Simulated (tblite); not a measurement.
```xyz
25
charge 0, multiplicity 1
C     2.8660    0.7615   -2.0659
C     1.6671    0.4508   -1.3192
C     0.6825    0.1787   -0.6921
C    -0.5474   -0.1241    0.0337
C    -1.0645   -1.5180   -0.3756
C    -0.0959   -2.6391   -0.0248
C    -0.3165   -0.0137    1.5528
C    -0.1786    1.4542    1.9429
O    -1.3574    2.1958    1.6825
C    -1.9304    1.9284    0.4837
C    -1.5843    0.9197   -0.3069
F    -2.2194    0.7747   -1.4997
H     2.6016    1.2473   -3.0047
H     3.5050    1.4299   -1.4894
H     3.4178   -0.1526   -2.2846
H    -1.2305   -1.5114   -1.4547
H    -2.0273   -1.6904    0.1118
H     0.8918   -2.4227   -0.4257
H    -0.0142   -2.7670    1.0516
H    -0.4456   -3.5756   -0.4524
H     0.5890   -0.5464    1.8410
H    -1.1698   -0.4463    2.0789
H     0.0071    1.5647    3.0134
H     0.6563    1.8999    1.3842
H    -2.7136    2.6258    0.2285
```

Work out the structure from the coordinates.

Formula C10H13FO. SMILES: `CC#C[C@@]1(CC)CCOC=C1F`. Independent rings (smallest set): 1 of 6 members. Among its groups: ether, alkene, alkyne, C–F bond. The point group is C1. Coordination: 6 C tetrahedral; 2 C linear; 1 O bent; 2 C trigonal planar.

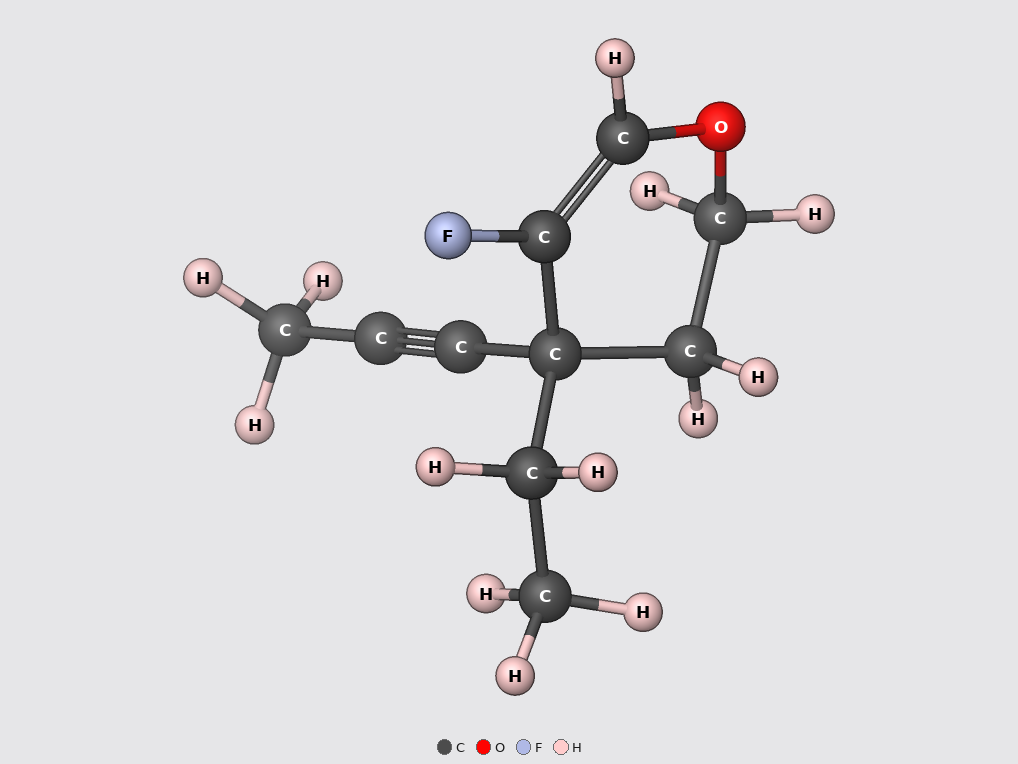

The picture comes from a calculation with tblite.

The GFN2-xTB harmonic vibrations run behind this (25 atoms in its input) took 3 s (wall time) on 2 threads of Intel Xeon at 2.7 GHz, with a peak memory of 0.18 GiB. The host was shared with other jobs, which can slow a run.
